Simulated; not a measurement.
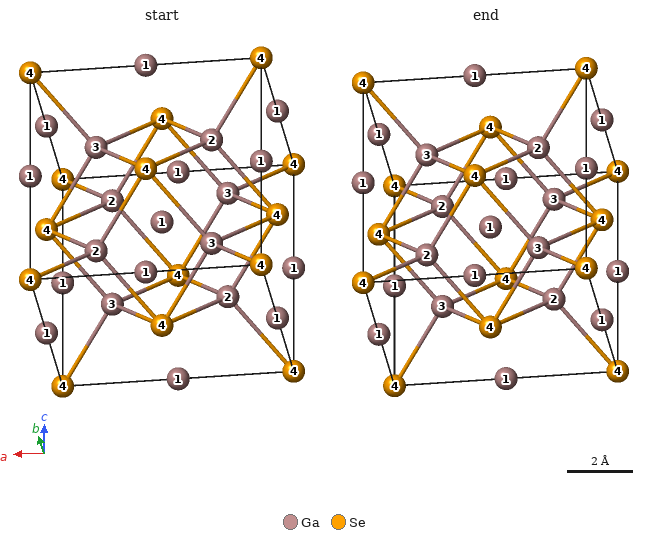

The structure of solid Ga3Se (built on the BiF3 (D0_3)_225 type) before (left) and after (right) a relaxation, at one scale.

A ball-and-stick model of the conventional cell (4 times the calculation's cell), seen from a free direction. Lengths and directions refer to the drawn axes.

Case: anti-BiF3 (D0_3) type (Fm-3m, No. 225).

Level of theory: DFT PBE, scalar-relativistic, plane waves, PAW. (plane-wave cutoff 420 eV; k-point mesh 12 × 12 × 12; occupations gaussian; smearing width 0.1 eV; no spin polarisation; cell and atoms relaxed; force threshold 0.01 eV/Å; at most 80 steps)

> Describe what moved and what it gained.

No atom moves by more than 0.005 Å relative to the cell. The drawn cell changes as follows: a = b = c 7.196 → 6.954 Å (−3.4 %); the volume changes by −9.8 %. Among the contacts that change: Ga2–Se4 3.116 → 3.011 Å. The space group stays Fm-3m (No. 225). After 3 accepted moves (4 points after the start) the energy has fallen by 23.4 meV per atom. All forces vanish by symmetry, so only the cell relaxes. The pressure goes from −3.00 to −0.01 GPa. The SCF was repeated once at an unchanged geometry on a basis and grid sized afresh for the cell, which shifted the energy by 0.5 meV per atom at most.

Timing: the PBE cell relaxation behind this (4 atoms in its input) took 60 s of wall time on one thread of Intel Xeon Platinum 8488C (Sapphire Rapids), with a peak memory of 0.52 GiB. Launch command: `dft run input.yaml --threads 1 --pin off --max-ram 2560MiB --backend cpu --events-out ev --progress --plain --runs-dir out`. The host was shared with other jobs. The program was a development build.
